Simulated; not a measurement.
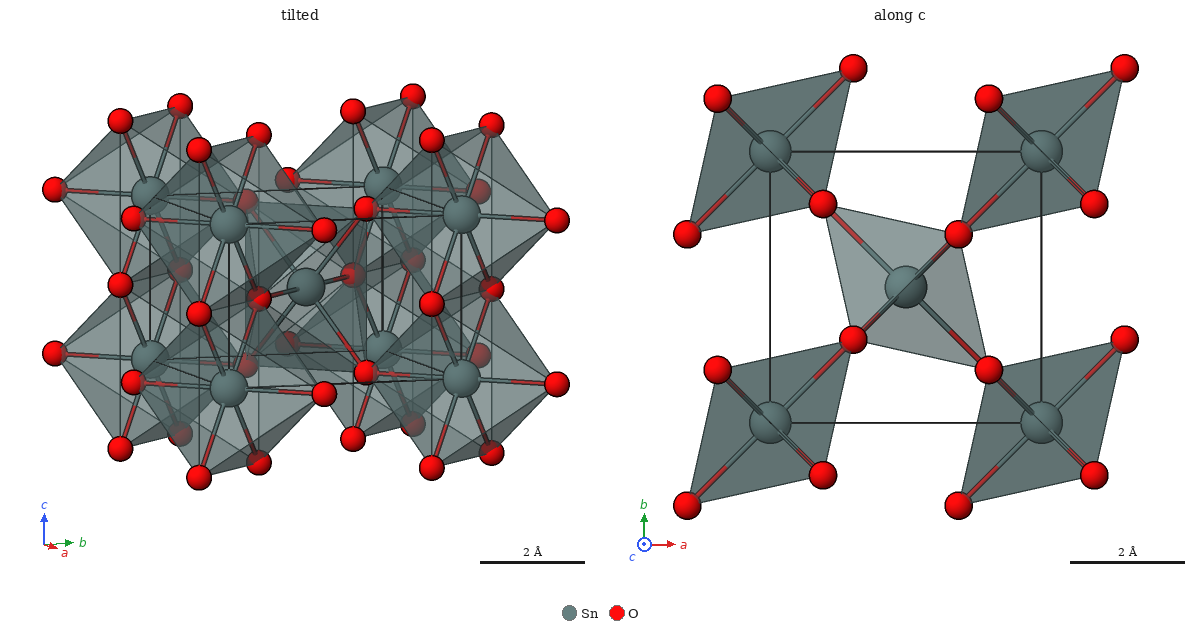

This polyhedral model is shown slightly off an axis and along the c axis. One simulation cell is outlined, and atoms on its boundary appear in each equivalent place. A few atoms beyond the faces are included.

This input was run:
```yaml
crystal:
  lattice:
    - [4.7605590414, 0.0, 0.0]
    - [0.0, 4.7605590414, 0.0]
    - [0.0, 0.0, 3.2000977422]
  atoms:
    - { symbol: Sn, position: [0.5, 0.5, 0.5] }
    - { symbol: Sn, position: [0.0, 0.0, 0.0] }
    - { symbol: O, position: [0.1941204007, 0.8058795993, 0.5] }
    - { symbol: O, position: [0.8058795993, 0.1941204007, 0.5] }
    - { symbol: O, position: [0.3058795993, 0.3058795993, 0.0] }
    - { symbol: O, position: [0.6941204007, 0.6941204007, 0.0] }
kpoints:
  mp_grid: { grid: [6, 6, 8] }
  band_path:
    path:
      - [0.0, 0.0, 0.0]
      - [0.0, 0.5, 0.0]
      - [0.5, 0.5, 0.0]
      - [0.0, 0.0, 0.5]
      - [0.0, 0.5, 0.5]
      - [0.5, 0.5, 0.5]
    npoints: 1
hamiltonian:
  xc: pbe
scf:
  occupations: { method: fermi_dirac, width: 0.02 }
  n_extra_bands: 10
magnetization:
  noncollinear: true
  spin_orbit: true
output:
  forces: true
  stress: true
  eigenvalues: true
```

Theory: DFT, PBE with spin-orbit coupling, plane waves, PAW. Numerical settings: a cutoff energy of 420 eV, a 6×6×8 k-point grid, Fermi-Dirac smearing of 0.02 eV, no moments seeded, so the run stays non-magnetic, spinor wavefunctions.

Classify it as metallic or gapped, with the value.

A semiconductor at this level, with a gap of 1.10 eV, direct.

What is the computed pressure?

The computed pressure is 7.7 GPa (compressed: it would expand). The stress isn't hydrostatic: its largest component is 8.8 GPa.

Provenance: a structure type filled with these elements by a generator (whether the compound takes this form wasn't checked). Earlier steps of the study may have refined or changed the cell and positions. A calculation with the program used it as input.

At this level of theory the cell isn't at rest (compressed, at 8 GPa), so its distances can differ from those at equilibrium, the more so the softer the solid.

Run time: the run behind this (6 atoms in its input) took 19 s (wall time) on one NVIDIA H100 GPU, with 2 threads of AMD EPYC 7R13 (Zen 3). The host was shared, and the program was a development build.
